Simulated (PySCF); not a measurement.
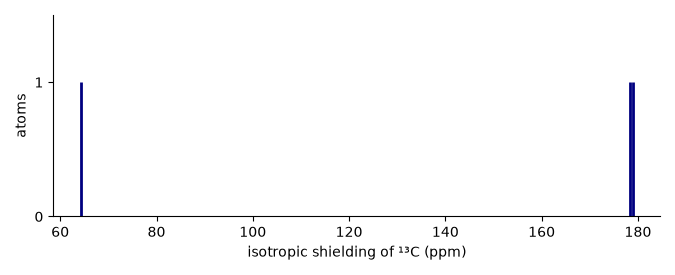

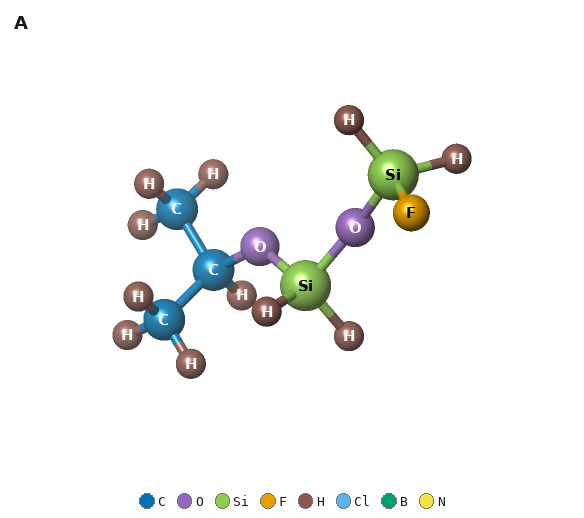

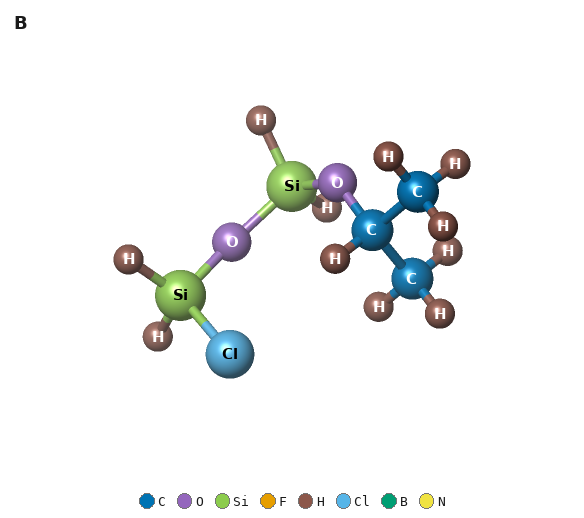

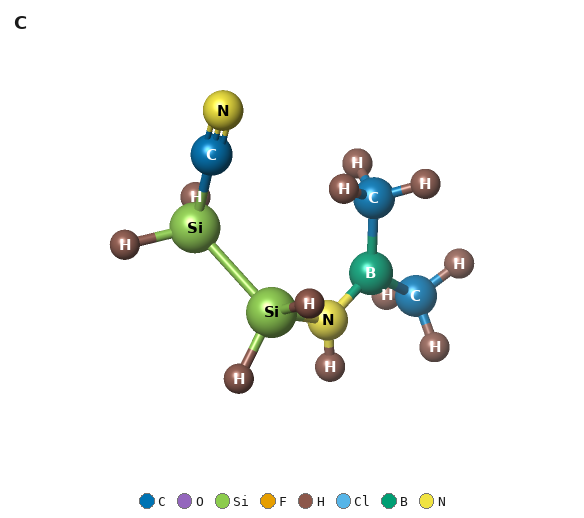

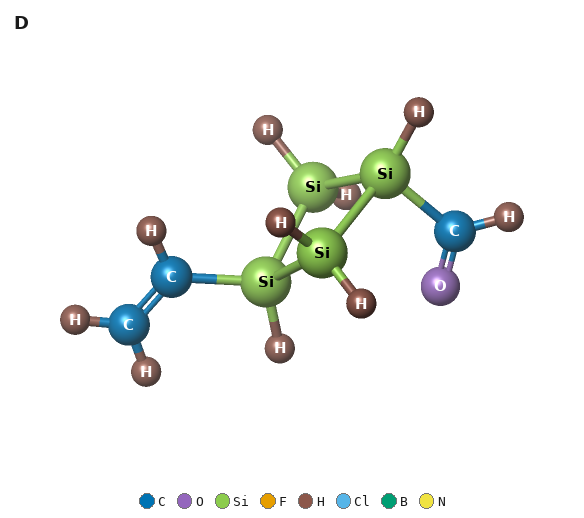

The sticks are computed shieldings of one of the molecules, for one fixed geometry (GFN2-xTB) with near-equal lines merged to their mean. Low shielding means a high chemical shift. Method: GIAO PBE0/pcSseg-1 NMR shielding, non-relativistic, gas phase (PySCF 2.14.0).

Which molecule gives this pattern?

C, `CB(C)N[SiH2][SiH2]C#N`. Its 3 C atoms give lines at 64.3, 178.3, 178.9 ppm.

The geometry is semi-empirical. Around B, Si such bond lengths and angles can be off by a tenth of an ångström or more and by several degrees, and values that hang on the shape move with them.

Cost: 4 timed runs behind this (PBE0/pcSseg-1 NMR shielding; inputs of 18 to 19 atoms) took 36 to 45 s of wall time each, on one thread of various Arm Neoverse and Intel Xeon processors. The hosts were shared with other jobs.
